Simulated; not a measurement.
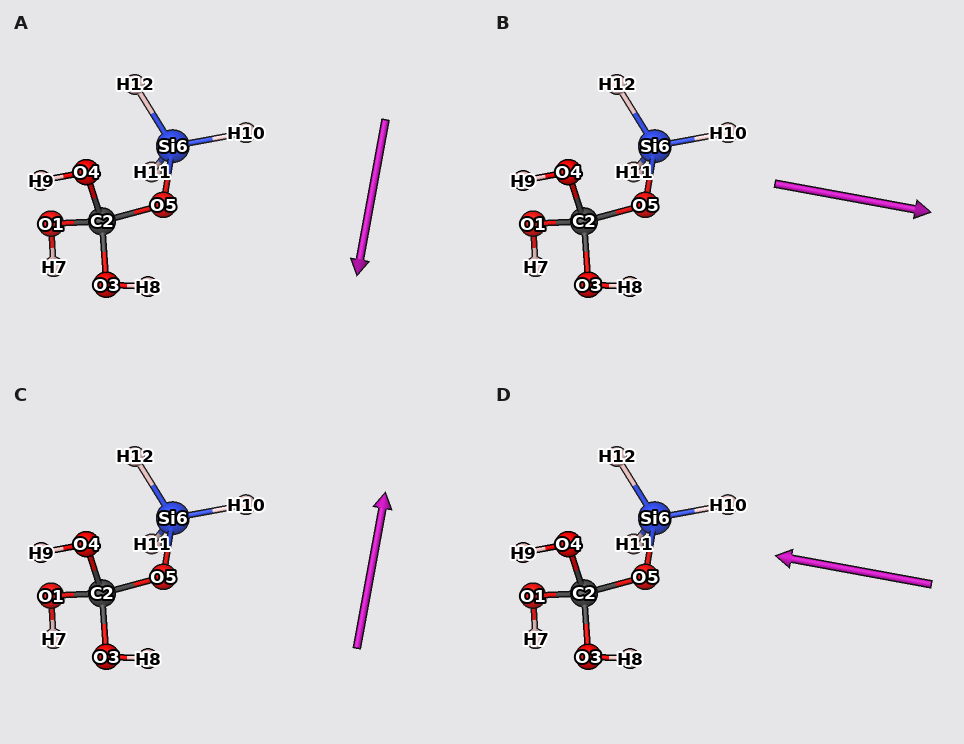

The same molecule four times, each with an arrow. The geometry was computed by an optimisation with PBE0-D4/def2-TZVP. No frequency run is at hand to confirm it as a minimum. Level of theory: RKS B3LYP-D4/def2-TZVPP.

Which arrow points along the dipole moment, from the negative to the positive end?

A. The dipole moment is 0.97 D; it points from the side of H12 to the side of O3, H8 (the outermost atoms at the two ends).

Timing: the B3LYP-D4/def2-TZVPP single point behind this (12 atoms in its input) took 4.7 s of wall time on 4 threads of Arm Neoverse V2. The host was shared, so the time is rough. The program was a development build.
